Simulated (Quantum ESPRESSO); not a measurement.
# Mn4N: magnetism against biaxial strain

Aim: follow moments and order energies of Mn4N with biaxial strain.

Method: PBE; plane waves with GBRV 1.5 PBE potentials, no spin-orbit coupling, in Quantum ESPRESSO 7.5.

## Step 1: The structure

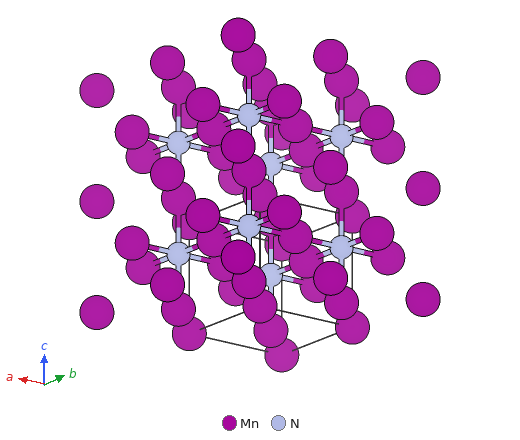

The cell as given, from a free direction (manganese purple, nitrogen light blue). 2×2×2 cells are drawn. Some periodic images of atoms are drawn too.

The lattice constants were typed from memory of published values and not checked against a source.

## Step 2: Biaxial 0.94, ferro ++++

Lengths in the Cartesian xy plane scale by the factor; z is kept. Atoms keep their fractional places. Seeded atoms are those given a starting moment.

The input, pw.in:

```
&CONTROL
  calculation = 'scf'
  prefix = 'pwscf'
  outdir = './tmp'
  pseudo_dir = './pseudo'
  disk_io = 'nowf'
  tprnfor = .true.
  tstress = .true.
/
&SYSTEM
  ibrav = 0
  celldm(1) = 8
  nat = 5
  ntyp = 2
  ecutwfc = 40
  ecutrho = 280
  nbnd = 50
  occupations = 'smearing'
  smearing = 'fd'
  degauss = 0.00367493
  nspin = 2
  starting_magnetization(1) = 0.2333
  starting_magnetization(2) = 0
/
&ELECTRONS
  conv_thr = 1d-08
  electron_maxstep = 150
  mixing_beta = 0.3
/
ATOMIC_SPECIES
Mn     54.9380 mn_pbe_v1.5.uspp.F.UPF
N      14.0070 n_pbe_v1.2.uspp.F.UPF
CELL_PARAMETERS alat
   0.8581954979222    0.0000000000000    0.0000000000000
   0.0000000000000    0.8581954979222    0.0000000000000
   0.0000000000000    0.0000000000000    0.9129739339598
ATOMIC_POSITIONS crystal
Mn      0.0000000000    0.0000000000    0.0000000000
Mn      0.0000000000    0.5000000000    0.5000000000
Mn      0.5000000000    0.0000000000    0.5000000000
Mn      0.5000000000    0.5000000000    0.0000000000
N       0.5000000000    0.5000000000    0.5000000000
K_POINTS automatic
8 8 8 0 0 0
```

Launch:

```bash
OMP_NUM_THREADS=1 mpirun -n 4 pw.x -nk 4 -in pw.in > pw.out
```

The program printed:

```text
Program PWSCF v.7.5 starts

     Message from routine setup:
     using ibrav=0 with symmetry is DISCOURAGED, use correct ibrav instead

     K-points division:     npool     =       4
     Subspace diagonalization in iterative solution of the eigenvalue problem:

     bravais-lattice index     =            0
     lattice parameter (alat)  =       8.0000  a.u.
     unit-cell volume          =     344.2713 (a.u.)^3
     number of atoms/cell      =            5
     number of atomic types    =            2
     number of electrons       =        65.00
     number of Kohn-Sham states=           50
     kinetic-energy cutoff     =      40.0000  Ry
     charge density cutoff     =     280.0000  Ry
     scf convergence threshold =      1.0E-08
     mixing beta               =       0.3000
     number of iterations used =            8  plain     mixing
     Exchange-correlation= SLA  PW   PBE  PBE
                           (   1   4   3   4   0   0   0)

     celldm(1)=   8.000000  celldm(2)=   0.000000  celldm(3)=   0.000000
     celldm(4)=   0.000000  celldm(5)=   0.000000  celldm(6)=   0.000000

     crystal axes: (cart. coord. in units of alat)
               a(1) = (   0.858195   0.000000   0.000000 )
               a(2) = (   0.000000   0.858195   0.000000 )
               a(3) = (   0.000000   0.000000   0.912974 )

     reciprocal axes: (cart. coord. in units 2 pi/alat)
               b(1) = (  1.165236  0.000000  0.000000 )
               b(2) = (  0.000000  1.165236  0.000000 )
               b(3) = (  0.000000  0.000000  1.095322 )

     PseudoPot. # 1 for Mn read from file:
     mn_pbe_v1.5.uspp.F.UPF
     Pseudo is Ultrasoft + core correction, Zval = 15.0

     PseudoPot. # 2 for N  read from file:
     n_pbe_v1.2.uspp.F.UPF
     Pseudo is Ultrasoft + core correction, Zval =  5.0

     atomic species   valence    mass     pseudopotential
     Mn               15.00    54.93800     Mn( 1.00)
     N                 5.00    14.00700     N ( 1.00)

     Starting magnetic structure
     atomic species   magnetization
     Mn              0.233
     N               0.000

     16 Sym. Ops., with inversion, found

   Cartesian axes

     site n.     atom                  positions (alat units)
         1        Mn     tau(   1) = (   0.0000000   0.0000000   0.0000000  )
         2        Mn     tau(   2) = (   0.0000000   0.4290977   0.4564870  )
         3        Mn     tau(   3) = (   0.4290977   0.0000000   0.4564870  )
         4        Mn     tau(   4) = (   0.4290977   0.4290977   0.0000000  )
         5        N      tau(   5) = (   0.4290977   0.4290977   0.4564870  )

     number of k points=    75  Fermi-Dirac smearing, width (Ry)=  0.0037
                       cart. coord. in units 2pi/alat
        k(    1) = (   0.0000000   0.0000000   0.0000000), wk =   0.0019531
        k(    2) = (   0.0000000   0.0000000   0.1369152), wk =   0.0039062
        k(    3) = (   0.0000000   0.0000000   0.2738304), wk =   0.0039062
        k(    4) = (   0.0000000   0.0000000   0.4107456), wk =   0.0039062
        k(    5) = (   0.0000000   0.0000000  -0.5476608), wk =   0.0019531
        [... 70 further k-points ...]

     Dense  grid:    27247 G-vectors     FFT dimensions: (  40,  40,  40)

     Smooth grid:    11717 G-vectors     FFT dimensions: (  27,  27,  30)

     Check: negative core charge=   -0.000073
     Generating pointlists ...
     new r_m :   0.1770 (alat units)  1.4160 (a.u.) for type    1
     new r_m :   0.1770 (alat units)  1.4160 (a.u.) for type    2

     Initial potential from superposition of free atoms

     starting charge      62.9997, renormalised to      65.0000
     Starting wfcs are   56 randomized atomic wfcs

     Self-consistent Calculation

     iteration #  1     ecut=    40.00 Ry     beta= 0.30
     Davidson diagonalization with overlap
     ethr =  1.00E-02,  avg # of iterations =  3.4

     total energy              =    -863.77071747 Ry
     estimated scf accuracy    <       5.67046670 Ry

     total magnetization       =     7.10 Bohr mag/cell
     absolute magnetization    =     7.18 Bohr mag/cell

     iteration #  2     ecut=    40.00 Ry     beta= 0.30
     Davidson diagonalization with overlap
     ethr =  8.72E-03,  avg # of iterations =  2.0

     total energy              =    -863.83125982 Ry
     estimated scf accuracy    <       4.67790416 Ry

     total magnetization       =     7.91 Bohr mag/cell
     absolute magnetization    =     8.11 Bohr mag/cell

     [... further iterations left out ...]

     iteration # 52     ecut=    40.00 Ry     beta= 0.30
     Davidson diagonalization with overlap
     ethr =  7.39E-11,  avg # of iterations =  2.8

     total energy              =    -865.03000702 Ry
     estimated scf accuracy    <       0.00000003 Ry

     total magnetization       =     1.54 Bohr mag/cell
     absolute magnetization    =     6.57 Bohr mag/cell

     iteration # 53     ecut=    40.00 Ry     beta= 0.30
     Davidson diagonalization with overlap
     ethr =  3.93E-11,  avg # of iterations =  2.4

     Magnetic moment per site  (integrated on atomic sphere of radius R)
     atom   1 (R=0.177)  charge= 11.5699  magn=  2.5431
     atom   2 (R=0.177)  charge= 11.6168  magn= -1.0044
     atom   3 (R=0.177)  charge= 11.6168  magn= -1.0044
     atom   4 (R=0.177)  charge= 11.6114  magn=  0.5777
     atom   5 (R=0.177)  charge=  4.0487  magn=  0.0831

     End of self-consistent calculation

     Number of k-points >= 100: set verbosity='high' to print the bands.

     the Fermi energy is    18.7315 ev

!    total energy              =    -865.03000728 Ry
     estimated scf accuracy    <          1.4E-09 Ry
     smearing contrib. (-TS)   =      -0.00242653 Ry
     internal energy E=F+TS    =    -865.02758075 Ry

     The total energy is F=E-TS. E is the sum of the following terms:
     one-electron contribution =    -341.08142452 Ry
     hartree contribution      =     209.88896100 Ry
     xc contribution           =    -111.84802401 Ry
     ewald contribution        =    -621.98709323 Ry

     total magnetization       =     1.54 Bohr mag/cell
     absolute magnetization    =     6.56 Bohr mag/cell

     convergence has been achieved in  53 iterations

     Forces acting on atoms (cartesian axes, Ry/au):

     atom    1 type  1   force =     0.00000000    0.00000000    0.00000000
     atom    2 type  1   force =     0.00000000    0.00000000    0.00000000
     atom    3 type  1   force =     0.00000000    0.00000000    0.00000000
     atom    4 type  1   force =     0.00000000    0.00000000    0.00000000
     atom    5 type  2   force =     0.00000000    0.00000000    0.00000000

     Total force =     0.000000     Total SCF correction =     0.000000

     Computing stress (Cartesian axis) and pressure

          total   stress  (Ry/bohr**3)                   (kbar)     P=       95.67
   0.00112764   0.00000000   0.00000000          165.88        0.00        0.00
   0.00000000   0.00112764   0.00000000            0.00      165.88        0.00
   0.00000000   0.00000000  -0.00030427            0.00        0.00      -44.76

=------------------------------------------------------------------------------=
   JOB DONE.
=------------------------------------------------------------------------------=
```

Wall time 4.7 min (4 MPI ranks of Intel Xeon at 2.70GHz, shared host); peak memory 0.53 GiB.

Spin moment in the atom's sphere by atom:

| atom | spin moment in the atom's sphere (μB) |
| --- | --- |
| Mn1 | 2.54 |
| Mn2 | -1.00 |
| Mn3 | -1.00 |
| Mn4 | 0.58 |
| N5 | 0.08 |

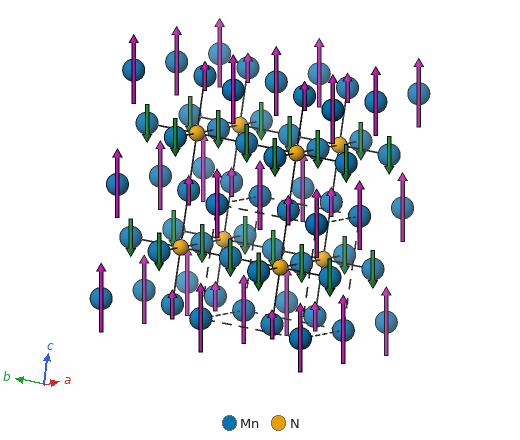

Spin moment in the atom's sphere as arrows, the longest 2.54 μB. Up and down stand for the sign. Arrows give size and sign along the axis of quantisation, drawn up and down the page. Each arrow also spans its atom, so small moments look longer than they are. The two directions have two colours. 2×2×2 cells are drawn. Some periodic images of atoms are drawn too.

This step gave:

```yaml
smearing_term_ts: 0.03301 eV
pressure: 9.567 GPa
magnetization: 1.543 μB
absolute_magnetization: 6.562 μB
final_state: ferrimagnetic
```

The typed signs were not kept.

## Step 3: Biaxial 0.94, ferri +---

The input, pw.in:

```
&CONTROL
  calculation = 'scf'
  prefix = 'pwscf'
  outdir = './tmp'
  pseudo_dir = './pseudo'
  disk_io = 'nowf'
  tprnfor = .true.
  tstress = .true.
/
&SYSTEM
  ibrav = 0
  celldm(1) = 8
  nat = 5
  ntyp = 3
  ecutwfc = 40
  ecutrho = 280
  nbnd = 43
  occupations = 'smearing'
  smearing = 'fd'
  degauss = 0.00367493
  nspin = 2
  starting_magnetization(1) = 0.2333
  starting_magnetization(2) = -0.0667
  starting_magnetization(3) = 0
/
&ELECTRONS
  conv_thr = 1d-08
  electron_maxstep = 150
  mixing_beta = 0.3
/
ATOMIC_SPECIES
Mn1    54.9380 mn_pbe_v1.5.uspp.F.UPF
Mn2    54.9380 mn_pbe_v1.5.uspp.F.UPF
N      14.0070 n_pbe_v1.2.uspp.F.UPF
CELL_PARAMETERS alat
   0.8581954979222    0.0000000000000    0.0000000000000
   0.0000000000000    0.8581954979222    0.0000000000000
   0.0000000000000    0.0000000000000    0.9129739339598
ATOMIC_POSITIONS crystal
Mn1     0.0000000000    0.0000000000    0.0000000000
Mn2     0.0000000000    0.5000000000    0.5000000000
Mn2     0.5000000000    0.0000000000    0.5000000000
Mn2     0.5000000000    0.5000000000    0.0000000000
N       0.5000000000    0.5000000000    0.5000000000
K_POINTS automatic
8 8 8 0 0 0
```

The program printed:

```text
     [... lines left out ...]
Program PWSCF v.7.5 starts
     [... lines left out ...]
     number of atoms/cell      =            5
     [... lines left out ...]
     number of electrons       =        65.00
     number of Kohn-Sham states=           43
     kinetic-energy cutoff     =      40.0000  Ry
     charge density cutoff     =     280.0000  Ry
     scf convergence threshold =      1.0E-08
     [... lines left out ...]
     16 Sym. Ops., with inversion, found
     [... lines left out ...]
     number of k points=    75  Fermi-Dirac smearing, width (Ry)=  0.0037
     [... lines left out ...]
     iteration # 30     ecut=    40.00 Ry     beta= 0.30
     [... lines left out ...]
     Magnetic moment per site  (integrated on atomic sphere of radius R)
     atom   1 (R=0.250)  charge= 13.4085  magn=  3.1675
     atom   2 (R=0.177)  charge= 11.6202  magn= -0.5551
     atom   3 (R=0.177)  charge= 11.6202  magn= -0.5551
     atom   4 (R=0.177)  charge= 11.6057  magn= -0.7693
     atom   5 (R=0.177)  charge=  4.0452  magn=  0.0863
     [... lines left out ...]
     the Fermi energy is    18.7783 ev
!    total energy              =    -865.02621279 Ry
     estimated scf accuracy    <          4.4E-09 Ry
     smearing contrib. (-TS)   =      -0.00331938 Ry
     [... lines left out ...]
     total magnetization       =     1.16 Bohr mag/cell
     absolute magnetization    =     5.73 Bohr mag/cell
     convergence has been achieved in  30 iterations
     [... lines left out ...]
     Total force =     0.000000     Total SCF correction =     0.000000
     [... lines left out ...]
          total   stress  (Ry/bohr**3)                   (kbar)     P=       82.71
     [... lines left out ...]
```

It took 2.4 min on 4 MPI ranks; peak memory 0.52 GiB.

Spin moment in the atom's sphere by atom:

| atom | spin moment in the atom's sphere (μB) |
| --- | --- |
| Mn1 | 3.17 |
| Mn2 | -0.56 |
| Mn3 | -0.56 |
| Mn4 | -0.77 |
| N5 | 0.09 |

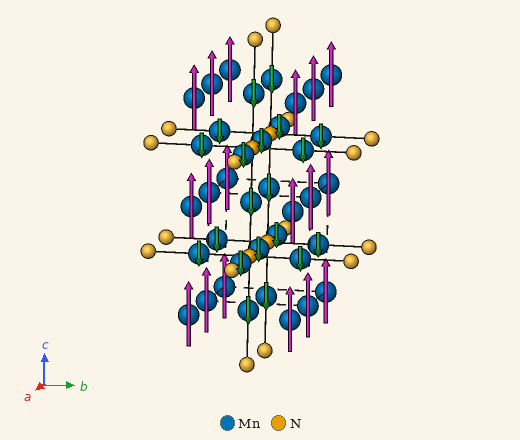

Spin moment in the atom's sphere as arrows, the longest 3.17 μB. Up and down stand for the sign. Arrows give size and sign along the axis of quantisation, drawn up and down the page. Each arrow also spans its atom, so small moments look longer than they are. The two directions have two colours. 2×1×2 cells are drawn. Some periodic images of atoms are drawn too.

Numbers from this step:

| Property | Result |
| --- | --- |
| smearing term TS | 0.04516 eV |
| pressure | 8.271 GPa |
| magnetization | 1.161 μB |
| absolute magnetization | 5.73 μB |
| final state | ferrimagnetic |

## Step 4: Biaxial 0.94, no spin polarisation

The input, pw.in:

```
&CONTROL
  calculation = 'scf'
  prefix = 'pwscf'
  outdir = './tmp'
  pseudo_dir = './pseudo'
  disk_io = 'nowf'
  tprnfor = .true.
  tstress = .true.
/
&SYSTEM
  ibrav = 0
  celldm(1) = 8
  nat = 5
  ntyp = 2
  ecutwfc = 40
  ecutrho = 280
  nbnd = 43
  occupations = 'smearing'
  smearing = 'fd'
  degauss = 0.00367493
/
&ELECTRONS
  conv_thr = 1d-08
  electron_maxstep = 150
  mixing_beta = 0.3
/
ATOMIC_SPECIES
Mn     54.9380 mn_pbe_v1.5.uspp.F.UPF
N      14.0070 n_pbe_v1.2.uspp.F.UPF
CELL_PARAMETERS alat
   0.8581954979222    0.0000000000000    0.0000000000000
   0.0000000000000    0.8581954979222    0.0000000000000
   0.0000000000000    0.0000000000000    0.9129739339598
ATOMIC_POSITIONS crystal
Mn      0.0000000000    0.0000000000    0.0000000000
Mn      0.0000000000    0.5000000000    0.5000000000
Mn      0.5000000000    0.0000000000    0.5000000000
Mn      0.5000000000    0.5000000000    0.0000000000
N       0.5000000000    0.5000000000    0.5000000000
K_POINTS automatic
8 8 8 0 0 0
```

The program printed:

```text
     [... lines left out ...]
Program PWSCF v.7.5 starts
     [... lines left out ...]
     number of atoms/cell      =            5
     [... lines left out ...]
     number of electrons       =        65.00
     number of Kohn-Sham states=           43
     kinetic-energy cutoff     =      40.0000  Ry
     charge density cutoff     =     280.0000  Ry
     scf convergence threshold =      1.0E-08
     [... lines left out ...]
     16 Sym. Ops., with inversion, found
     [... lines left out ...]
     number of k points=    75  Fermi-Dirac smearing, width (Ry)=  0.0037
     [... lines left out ...]
     iteration # 15     ecut=    40.00 Ry     beta= 0.30
     [... lines left out ...]
     the Fermi energy is    18.6044 ev
!    total energy              =    -864.97851280 Ry
     estimated scf accuracy    <          1.8E-09 Ry
     smearing contrib. (-TS)   =      -0.00466904 Ry
     [... lines left out ...]
     convergence has been achieved in  15 iterations
     [... lines left out ...]
     Total force =     0.000000     Total SCF correction =     0.000000
     [... lines left out ...]
          total   stress  (Ry/bohr**3)                   (kbar)     P=      -26.41
     [... lines left out ...]
```

Elapsed: 39 s, on 4 MPI ranks; peak memory 0.41 GiB.

Numbers from this step:

| Item | Value |
| --- | --- |
| smearing term TS | 0.06353 eV |
| pressure | -2.641 GPa |
| final state | non-magnetic (no spin polarisation) |

[end of part 1 of 2]

[Logs and program files are shortened in this print: banners, set-up blocks, solver, clock and traceback lines can be left out without a mark of their own.]

[Logs are printed without paths, hosts, clocks, repeated set-up lines and the standing remarks that a program may print on its own settings, such as how far it seeks lower states.]

[Hosts, paths, dates, database ids (printed as entryN), source tags and the programs' standing remarks are cut or masked in the printed files.]

[Where a cell is said to come from a database of computed structures, the database is the Materials Project.]
